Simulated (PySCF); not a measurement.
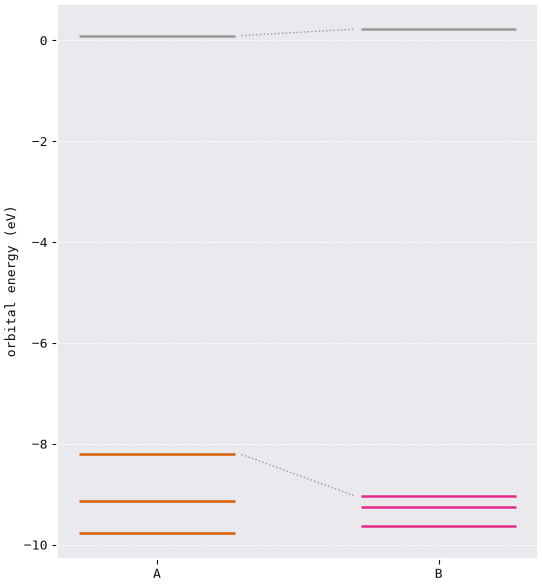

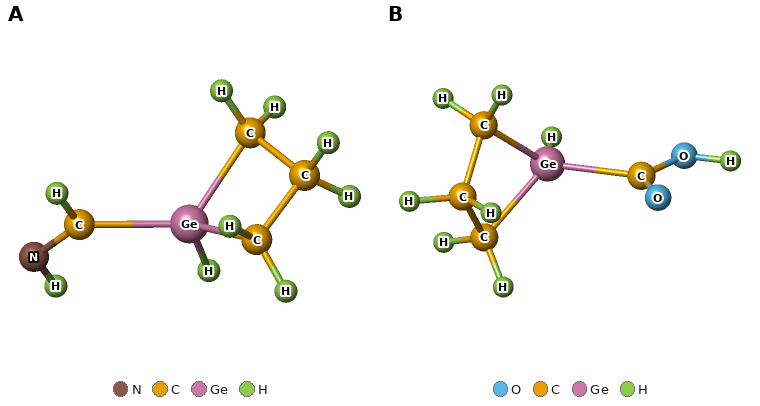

Related molecules: A is C₄H₉GeN, SMILES [H]/N=[CH]\[GeH]1[CH2]C[CH2]1, singlet; B is C₄H₈GeO₂, SMILES O=[C](O)[GeH]1[CH2]C[CH2]1, singlet. Frontier orbital energies, CAM-B3LYP/def2-SVPD in PySCF, at a GFN2-xTB geometry (no frequency check); drawn are at most three filled levels and, in grey, the LUMO with any level within 0.03 eV of it; dotted lines join the HOMOs and the LUMOs.

> What does the change do to the frontier levels?

From A to B the HOMO falls by 0.82 eV and the LUMO rises by 0.13 eV, so the separation goes from 8.30 to 9.25 eV.

Caveats, for all or some of the runs: empty levels above zero depend strongly on the basis; one conformer of a flexible molecule; the tight-binding geometry is rougher than a DFT one and adds to the error.

Cost: of two timed runs behind this (TDDFT CAM-B3LYP/def2-SVPD; inputs of 15 atoms), the shorter needed 55 s of wall time and the longer 76 s, on one thread of Arm Neoverse V1. The hosts were shared with other jobs, which can slow a run.
